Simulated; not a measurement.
# C₄H₆Na (charge +1): what the fields show

The calculation's input:

```
basis:
  gaussian: {orbitals: def2-TZVPD}
crystal:
  periodic: [false, false, false]
  atoms:
    - {symbol: C, position_ang: [0.481499, -2.181353, 0.642022]}
    - {symbol: C, position_ang: [1.052815, -0.972864, 0.802572]}
    - {symbol: C, position_ang: [0.833690, 0.223458, -0.034202]}
    - {symbol: C, position_ang: [-0.112096, 0.384027, -0.978623]}
    - {symbol: Na, position_ang: [-1.279969, 0.016200, 1.645346]}
    - {symbol: H, position_ang: [0.727114, -3.009293, 1.312188]}
    - {symbol: H, position_ang: [-0.192923, -2.409223, -0.191578]}
    - {symbol: H, position_ang: [1.781854, -0.852275, 1.613002]}
    - {symbol: H, position_ang: [1.527135, 1.052860, 0.145898]}
    - {symbol: H, position_ang: [-0.817585, -0.410985, -1.252952]}
    - {symbol: H, position_ang: [-0.171726, 1.306885, -1.561028]}
total_charge: 1
hamiltonian: {xc: {name: PBE0}}
output: {forces: true, orbitals: {seedname: orbitals}}
```

Run with:

```sh
dft run input.yaml --threads 2 --pin off --max-ram 4350MiB --events-out events.jsonl --progress --plain --runs-dir runs
```

Geometry: PBE0-D3(BJ)/def2-SVP.

All numbers below come from an electronic-structure code, isolated molecule in a Gaussian basis; Kohn-Sham density functional theory, functional PBE0.

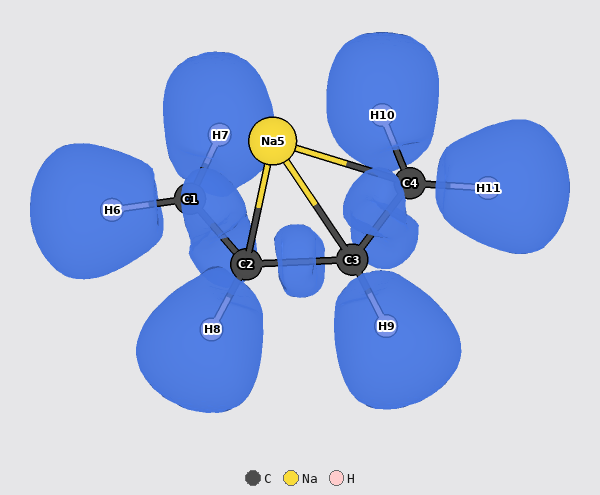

Figure 1. Isosurface of the ELF at 0.75 (blue), seen at an oblique angle. Core shells and regions of very low density are left out.

Where are the electrons localised?

At this value the surface marks out three regions between bonded C–C atoms (shared pairs) and six regions around hydrogen nuclei. Profiles from the grid: C–C (1.35 Å): the ELF peaks at about 0.95 between the atoms; a covalent bond. C–Na (2.67 Å): the ELF peaks at about 0.65 in the valence shell of C, 0.8 Å from its nucleus, and is about 0.20 at the midpoint.

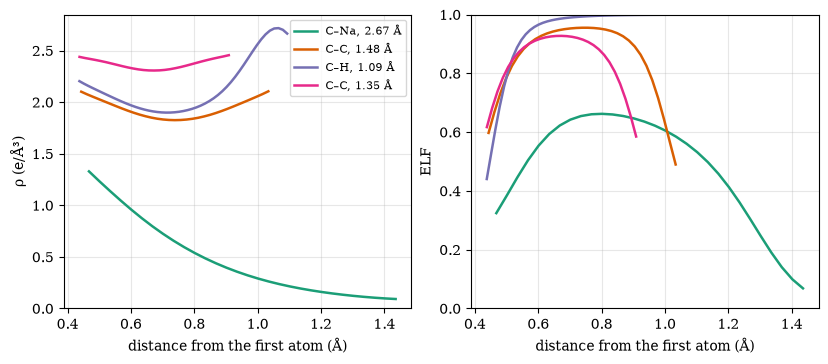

Figure 2. Electron density and ELF along straight lines between neighbouring atoms. The curves leave out the atomic cores.

Compare the contacts.

C–Na (2.67 Å): ρ at the midpoint is about 0.11 e/Å³; the ELF peaks at about 0.65 in the valence shell of C, 0.8 Å from its nucleus, and is about 0.20 at the midpoint.
C–C (1.48 Å): ρ is about 1.8 e/Å³ halfway; the ELF peaks at about 0.95 between the atoms; localised, covalent bonding.
C–H (1.09 Å): ρ at the midpoint is about 2 e/Å³; the ELF climbs to about 1 towards the hydrogen, as it does in any bond to H; a covalent bond by its length.
C–C (1.35 Å): ρ is about 2.3 e/Å³ halfway; the ELF peaks at about 0.95 between the atoms; localised, covalent bonding.

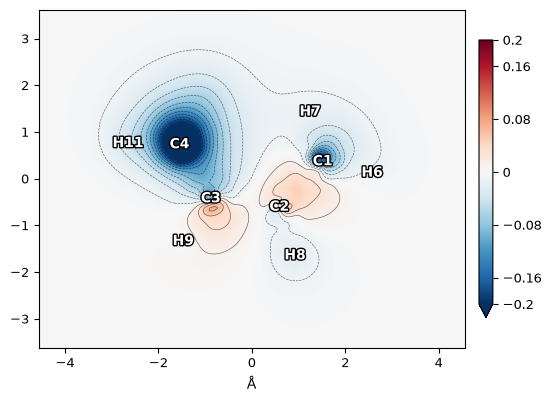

Figure 3. The HOMO on the plane of atoms C3, C2 and H8 (values in Å⁻³ᐟ²; the overall sign is arbitrary).

Describe this orbital and give its energy.

Its weight (Hirshfeld) is mainly on C4 (about 25 %), C1 (about 25 %), C2 (about 15 %) and C3 (about 15 %). Its energy is −11.63 eV.

Timing: the run behind this (11 atoms in its input) needed 16 s on 2 threads of Intel Xeon at 2.5 GHz (Skylake/Cascade Lake). The host was shared with other jobs. The program was a development build.
